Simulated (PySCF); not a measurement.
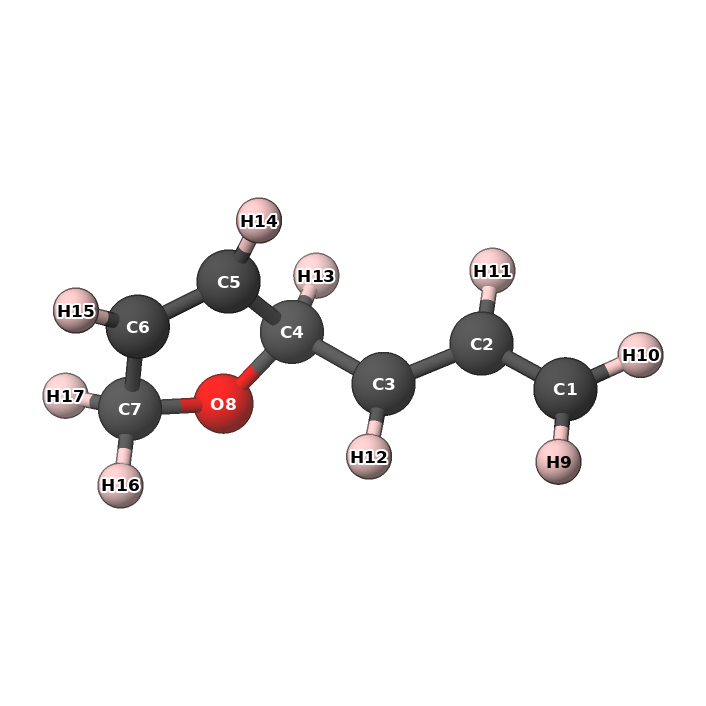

The species is neutral and a spin doublet. Computed geometry: GFN2-xTB optimisation. No frequency run is at hand to confirm it as a minimum. Level of theory: UKS B3LYP, pcH-1 on C H O, non-relativistic (PySCF 2.14.0). Fermi-contact and spin-dipolar terms alone, no spin-orbit part.

**Which nucleus has the largest dipolar (anisotropic) hyperfine coupling?**

13C at C3: principal values −52.2, −50.8, 103.0 MHz.

List the isotropic and dipolar parts for the nuclei with the largest dipolar parts, one of each equivalent set.

```
atom  isotope  a_iso (MHz)   dipolar part (MHz)
  C3      13C         58.3  −52.2, −50.8, 103.0
  C1      13C         53.8   −50.8, −49.0, 99.9
  C2      13C        −47.3    −28.5, 11.3, 17.2
 H10       1H        −41.2    −24.8, −0.3, 25.1
 H12       1H        −39.5    −21.4, −2.2, 23.6
  H9       1H        −39.2    −21.2, −1.6, 22.9
  C5      13C         37.3      −4.3, −2.6, 6.9
 H11       1H         11.8      −5.2, −1.3, 6.5
```

Time and hardware: the PySCF run behind this (17 atoms in its input) took 79 s (wall time) on one thread of Arm Neoverse V2, with a peak memory of 0.97 GiB. The host was shared with other jobs.
